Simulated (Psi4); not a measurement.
CHAlFO (charge +1): property calculation

- system: CHAlFO, charge +1, SMILES [O+]#[C][AlH][F]
- method: B3LYP*/6-311G(2df,2pd), RKS (Psi4 1.11)

The geometry comes from this level: GFN2-xTB.

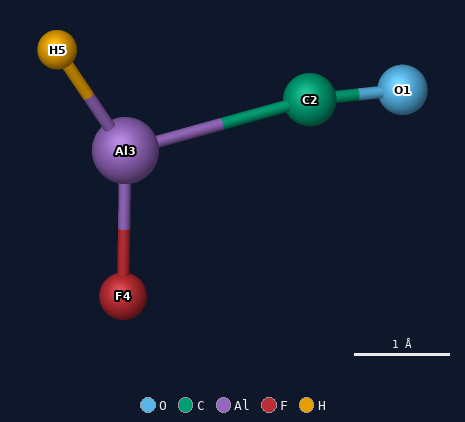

The input geometry (ball-and-stick view, seen at a tilt; atoms are numbered from 1 in the order of the input). Sticks mark near contacts. Bond lengths as drawn: Al–C 2.20 Å, Al–F 1.62 Å, Al–H 1.49 Å and C–O 1.10 Å.

Results in brief

| quantity | value |
| --- | --- |
| outcome | converged |
| total energy | −455.883700 hartree |
| basis functions | 142 |
| HOMO | −15.95 eV |
| LUMO | −9.12 eV |
| hardware | 1 thread of Intel Xeon (Granite Rapids), 64 GiB of memory available, shared host |
| wall time | 6.3 s |
| peak memory | 0.57 GiB |

Notes

Settings chosen away from the usual ones: scf_type set to direct.

The input (chalfo.inp)
```
memory 1.6 GB

molecule {
  1 1
  O      0.875470    -1.765280     1.316800
  C      0.590070    -0.886690     0.714870
  Al    -0.292060     0.719910    -0.510680
  F     -1.742320     0.033220    -0.702740
  H      0.568840     1.898850    -0.818240
  units angstrom
  symmetry c1
}

set basis 6-311G(2df,2pd)
set scf_type direct

E, wfn = energy("b3lyps", return_wfn=True)
oeprop(wfn, "NO_OCCUPATIONS", "DIPOLE", "ESP_AT_NUCLEI", title="B3LYPS")
print_variables()
```

Command:
```bash
psi4 -n 1 chalfo.inp chalfo.out
```

The program's output
```
Psi4 1.11 release

   => Loading Basis Set <=

    Name: 6-311G(2DF,2PD)
    Role: ORBITAL
    Keyword: BASIS

         ---------------------------------------------------------
                                   SCF
                              RKS Reference
                        1 Threads,   1525 MiB Core
         ---------------------------------------------------------

  ==> Geometry <==

    Molecular point group: c1
    Full point group: C1

    Geometry (in Angstrom), charge = 1, multiplicity = 1:

       Center              X                  Y                   Z               Mass
    ------------   -----------------  -----------------  -----------------  -----------------
         O            1.133187202182    -1.539805695029     1.294314395973    15.994914619570
         C            0.847787202182    -0.661215695029     0.692384395973    12.000000000000
         AL          -0.034342797818     0.945384304971    -0.533165604027    26.981538530000
         F           -1.484602797818     0.258694304971    -0.725225604027    18.998403162730
         H            0.826557202182     2.124324304971    -0.840725604027     1.007825032230

  Running in c1 symmetry.

  Rotational constants: A =      0.53339  B =      0.10268  C =      0.08610 [cm^-1]
  Rotational constants: A =  15990.52638  B =   3078.18763  C =   2581.29360 [MHz]
  Nuclear repulsion =  125.006586218126358

  Charge       = 1
  Multiplicity = 1
  Electrons    = 36
  Nalpha       = 18
  Nbeta        = 18

  ==> Algorithm <==

  SCF Algorithm Type is DIRECT.
  DIIS enabled.
  MOM disabled.
  Fractional occupation disabled.
  Guess Type is SAD.
  Energy threshold   = 1.00e-06
  Density threshold  = 1.00e-06
  Integral threshold = 1.00e-12

  ==> Primary Basis <==

  Basis Set: 6-311G(2DF,2PD)
    Blend: 6-311G(2DF,2PD)
    Number of shells: 50
    Number of basis functions: 142
    Number of Cartesian functions: 163
    Spherical Harmonics?: true
    Max angular momentum: 3

  ==> DFT Potential <==

   => LibXC <=

    Version 7.1.2

   => Composite Functional: B3LYPS <=

    B3LYPs Hyb-GGA Exchange-Correlation Functional

    Deriv               =              1
    GGA                 =           TRUE
    Meta                =          FALSE

    Exchange Hybrid     =           TRUE
    MP2 Hybrid          =          FALSE

   => Exchange Functionals <=

    0.1300   Slater exchange
    0.7200         Becke 88

   => Exact (HF) Exchange <=

    0.1500               HF

   => Correlation Functionals <=

    0.1900   Vosko, Wilk & Nusair (VWN5_RPA)
    0.8100   Lee, Yang & Parr

   => LibXC Density Thresholds  <==

    XC_HYB_GGA_XC_B3LYPS:  1.00E-15

   => Molecular Quadrature <=

    Radial Scheme          =       TREUTLER
    Pruning Scheme         =           NONE
    Nuclear Scheme         =       TREUTLER

    Blocking Scheme        =         OCTREE
    BS radius alpha        =              1
    Pruning alpha          =              1
    Radial Points          =             75
    Spherical Points       =            302
    Total Points           =         109901
    Total Blocks           =            873
    Max Points             =            256
    Max Functions          =            137
    Weights Tolerance      =       1.00E-15

   => Loading Basis Set <=

    Name: (6-311G(2DF,2PD) AUX)
    Role: JKFIT
    Keyword: DF_BASIS_SCF

  Starting with a DF guess...

  ==> Integral Setup <==

  DFHelper Memory: AOs need 0.059 GiB; user supplied 0.818 GiB.
  SCF_SUBTYPE=INCORE selected. In-core MEM_DF algorithm will be used.
  Using in-core AOs.

  ==> MemDFJK: Density-Fitted J/K Matrices <==

    J tasked:                   Yes
    K tasked:                   Yes
    wK tasked:                   No
    Memory [MiB]:               837
    Algorithm:                 Core
    Schwarz Cutoff:           1E-12
    Mask sparsity (%):       7.8754
    Fitting Condition:        1E-10

   => Auxiliary Basis Set <=

  Basis Set: (6-311G(2DF,2PD) AUX)
    Blend: CC-PVTZ-JKFIT
    Number of shells: 122
    Number of basis functions: 388
    Number of Cartesian functions: 468
    Spherical Harmonics?: true
    Max angular momentum: 4

  Cached 100.0% of DFT collocation blocks in 0.299 [GiB].

  Minimum eigenvalue in the overlap matrix is 2.4121950472E-03.
  Reciprocal condition number of the overlap matrix is 5.7422976097E-04.
    Using symmetric orthogonalization.

  ==> Pre-Iterations <==

  SCF Guess: Superposition of Atomic Densities via on-the-fly atomic UHF (no occupation information).

   -------------------------
    Irrep   Nso     Nmo
   -------------------------
     A        142     142
   -------------------------
    Total     142     142
   -------------------------

  ==> Iterations <==

                           Total Energy        Delta E     RMS |[F,P]|

   @DF-RKS iter SAD:  -455.37377816212057   -4.55374e+02   0.00000e+00
   @DF-RKS iter   1:  -455.76367040111870   -3.89892e-01   4.40160e-03 DIIS/ADIIS
   @DF-RKS iter   2:  -455.31704552540333    4.46625e-01   9.24758e-03 DIIS/ADIIS
   @DF-RKS iter   3:  -455.87520429547430   -5.58159e-01   1.01098e-03 DIIS/ADIIS
   @DF-RKS iter   4:  -455.88150611836795   -6.30182e-03   5.42912e-04 DIIS/ADIIS
   @DF-RKS iter   5:  -455.88341145354354   -1.90534e-03   2.07011e-04 DIIS/ADIIS
   @DF-RKS iter   6:  -455.88367255940176   -2.61106e-04   2.76739e-05 DIIS
   @DF-RKS iter   7:  -455.88367817351485   -5.61411e-06   6.93201e-06 DIIS
   @DF-RKS iter   8:  -455.88367852905367   -3.55539e-07   3.60268e-07 DIIS

  DF guess converged.

  ==> DirectJK: Integral-Direct J/K Matrices <==

    J tasked:                  Yes
    K tasked:                  Yes
    wK tasked:                  No
    Integrals threads:           1
    Screening Type:           CSAM
    Screening Cutoff:        1E-12
    Incremental Fock:           No

   @RKS iter   9:  -455.88369948190899   -4.55884e+02   2.09480e-06 DIIS
   @RKS iter  10:  -455.88369950570768   -2.37987e-08   3.95054e-07 DIIS
  Energy and wave function converged.

  ==> Post-Iterations <==

   Electrons on quadrature grid:
      Ntotal   =   36.0000001733 ; deviation = 1.733e-07

    Orbital Energies [Eh]
    ---------------------

    Doubly Occupied:

       1A    -56.138652     2A    -24.753874     3A    -19.398978
       4A    -10.488214     5A     -4.366564     6A     -2.939229
       7A     -2.936047     8A     -2.929645     9A     -1.416707
      10A     -1.347592    11A     -0.818103    12A     -0.733720
      13A     -0.731619    14A     -0.727283    15A     -0.662526
      16A     -0.620526    17A     -0.618198    18A     -0.586255

    Virtual:

      19A     -0.335182    20A     -0.312979    21A     -0.252118
      22A     -0.237838    23A     -0.198204    24A     -0.120057
      25A     -0.091880    26A     -0.062819    27A     -0.046903
      28A     -0.000341    29A      0.013028    30A      0.041830
      31A      0.075941    32A      0.092853    33A      0.129264
      34A      0.182710    35A      0.205897    36A      0.209264
      37A      0.292865    38A      0.318664    39A      0.326685
      40A      0.395633    41A      0.405575    42A      0.415522
      43A      0.433090    44A      0.447257    45A      0.498915
      46A      0.512039    47A      0.521659    48A      0.564955
      49A      0.569510    50A      0.581661    51A      0.604908
      52A      0.611051    53A      0.727622    54A      0.806924
      55A      0.827192    56A      0.859300    57A      0.884891
      58A      0.901169    59A      0.909970    60A      0.943245
      61A      0.963372    62A      1.013277    63A      1.015404
      64A      1.065131    65A      1.089679    66A      1.114140
      67A      1.209380    68A      1.282524    69A      1.286796
      70A      1.377803    71A      1.533826    72A      1.748345
      73A      1.788933    74A      1.807993    75A      1.897179
      76A      1.969145    77A      1.986852    78A      2.152976
      79A      2.238764    80A      2.340004    81A      2.357617
      82A      2.478330    83A      2.478605    84A      2.496960
      85A      2.610191    86A      2.682357    87A      2.710190
      88A      2.729305    89A      2.865336    90A      2.874432
      91A      2.890091    92A      2.908490    93A      2.928423
      94A      2.930537    95A      3.049094    96A      3.141542
      97A      3.276620    98A      3.326032    99A      3.380538
     100A      3.630803   101A      3.775643   102A      3.785571
     103A      3.869692   104A      4.168792   105A      4.566819
     106A      4.658597   107A      4.683513   108A      4.704293
     109A      4.704389   110A      4.953492   111A      5.176907
     112A      5.183650   113A      5.909401   114A      5.942919
     115A      6.021228   116A      6.274057   117A      6.293726
     118A      6.398800   119A      6.400008   120A      6.401804
     121A      6.403796   122A      6.412463   123A      6.418378
     124A      6.418801   125A      6.420588   126A      6.490150
     127A      6.689574   128A      6.827699   129A      6.843709
     130A      7.201367   131A      7.598657   132A      7.912721
     133A      8.368134   134A      8.859383   135A      8.886383
     136A      9.045036   137A      9.153805   138A      9.315941
     139A     23.885095   140A     49.865181   141A     66.537979
     142A    120.442127

    Final Occupation by Irrep:
              A
    DOCC [    18 ]
    NA   [    18 ]
    NB   [    18 ]

  @RKS Final Energy:  -455.88369950570768

   => Energetics <=

    Nuclear Repulsion Energy =            125.0065862181263583
    One-Electron Energy =                -871.0805205116300840
    Two-Electron Energy =                 327.0091830657190144
    DFT Exchange-Correlation Energy =     -36.8189482779229635
    Empirical Dispersion Energy =           0.0000000000000000
    VV10 Nonlocal Energy =                  0.0000000000000000
    Total Energy =                       -455.8836995057076820

Computation Completed

Properties will be evaluated at   0.000000,   0.000000,   0.000000 [a0]

Properties computed using the SCF density matrix

 Multipole Moments:

 ------------------------------------------------------------------------------------
     Multipole            Electronic (a.u.)      Nuclear  (a.u.)        Total (a.u.)
 ------------------------------------------------------------------------------------

 L = 1.  Multiply by 2.5417464519 to convert [e a0] to [Debye]
 Dipole X            :         -1.0406248            2.2126737            1.1720488
 Dipole Y            :         -0.1152701            0.8632822            0.7480122
 Dipole Z            :         -0.3506382            0.3966774            0.0460392
 Magnitude           :                                                    1.3911651

 ------------------------------------------------------------------------------------

	total time  =          6 seconds =       0.10 minutes

Properties will be evaluated at   0.000000,   0.000000,   0.000000 [a0]

Properties computed using the B3LYPS density matrix

 Electrostatic potentials at the nuclear coordinates:
 ---------------------------------------------
   Center     Electrostatic Potential (a.u.)
 ---------------------------------------------
    1  O           -22.004305951611
    2  C           -14.409908162512
    3 AL           -44.226580922398
    4  F           -26.407478525985
    5  H            -0.864335585235
 ---------------------------------------------

 Multipole Moments:

 ------------------------------------------------------------------------------------
     Multipole            Electronic (a.u.)      Nuclear  (a.u.)        Total (a.u.)
 ------------------------------------------------------------------------------------

 L = 1.  Multiply by 2.5417464519 to convert [e a0] to [Debye]
 Dipole X            :         -1.0406248            2.2126737            1.1720488
 Dipole Y            :         -0.1152701            0.8632822            0.7480122
 Dipole Z            :         -0.3506382            0.3966774            0.0460392
 Magnitude           :                                                    1.3911651

 ------------------------------------------------------------------------------------
  Natural Orbital Occupations:

  Total Occupations:
  HONO-2 :   16  A    2.000
  HONO-1 :   17  A    2.000
  HONO-0 :   18  A    2.000
  LUNO+0 :   19  A    0.000
  LUNO+1 :   20  A    0.000
  LUNO+2 :   21  A    0.000
  LUNO+3 :   22  A    0.000

  Variable Map:
  ----------------------------------------------------------------------------
  "CURRENT ENERGY"              =>    -455.883699505708
  "CURRENT REFERENCE ENERGY"    =>    -455.883699505708
  "DD SOLVATION ENERGY"         =>       0.000000000000
  "DFT FUNCTIONAL TOTAL ENERGY" =>    -455.883699505708
  "DFT TOTAL ENERGY"            =>    -455.883699505708
  "DFT VV10 ENERGY"             =>       0.000000000000
  "DFT XC ENERGY"               =>     -36.818948277923
  "ESP AT CENTER 1"             =>     -22.004305951611
  "ESP AT CENTER 2"             =>     -14.409908162512
  "ESP AT CENTER 3"             =>     -44.226580922398
  "ESP AT CENTER 4"             =>     -26.407478525985
  "ESP AT CENTER 5"             =>      -0.864335585235
  "GRID ELECTRONS ALPHA"        =>      18.000000086643
  "GRID ELECTRONS BETA"         =>      18.000000086643
  "GRID ELECTRONS TOTAL"        =>      36.000000173286
  "NUCLEAR REPULSION ENERGY"    =>     125.006586218126
  "ONE-ELECTRON ENERGY"         =>    -871.080520511630
  "PCM POLARIZATION ENERGY"     =>       0.000000000000
  "PE ENERGY"                   =>       0.000000000000
  "SCF ITERATION ENERGY"        =>    -455.883699505708
  "SCF ITERATIONS"              =>      10.000000000000
  "SCF TOTAL ENERGY"            =>    -455.883699505708
  "TWO-ELECTRON ENERGY"         =>     327.009183065719
  "XC GRID RADIAL POINTS"       =>      75.000000000000
  "XC GRID SPHERICAL POINTS"    =>     302.000000000000
  "XC GRID TOTAL POINTS"        =>  109901.000000000000

  Array Variable Map:
  ----------------------------------------------------------------------------
  "B3LYPS DIPOLE"               =>       1.172048824278 ... 0.046039194099 1 by 3
  "CURRENT DIPOLE"              =>       1.172048824278 ... 0.046039194099 1 by 3
  "SCF DIPOLE"                  =>       1.172048824278 ... 0.046039194099 1 by 3
  "SCF TOTAL ENERGIES"          =>    -455.883699481909 ... -455.883699505708 1 by 2

    Psi4 run time: 0:00:05.33
```

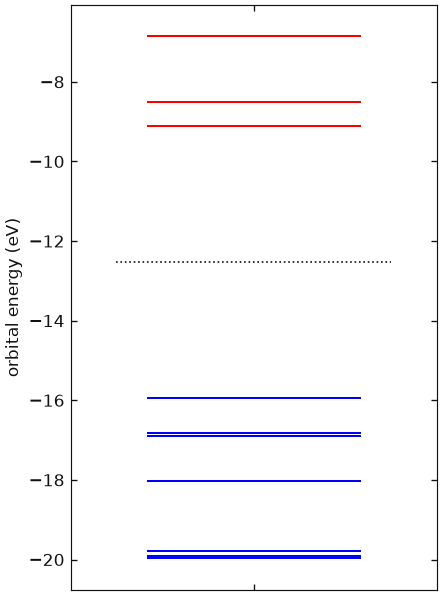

Orbital energies near the frontier; the dotted line parts filled from empty levels, and levels within 0.02 eV of each other stand side by side. Highest filled −15.95 eV, lowest empty −9.12 eV, 6.83 eV apart.
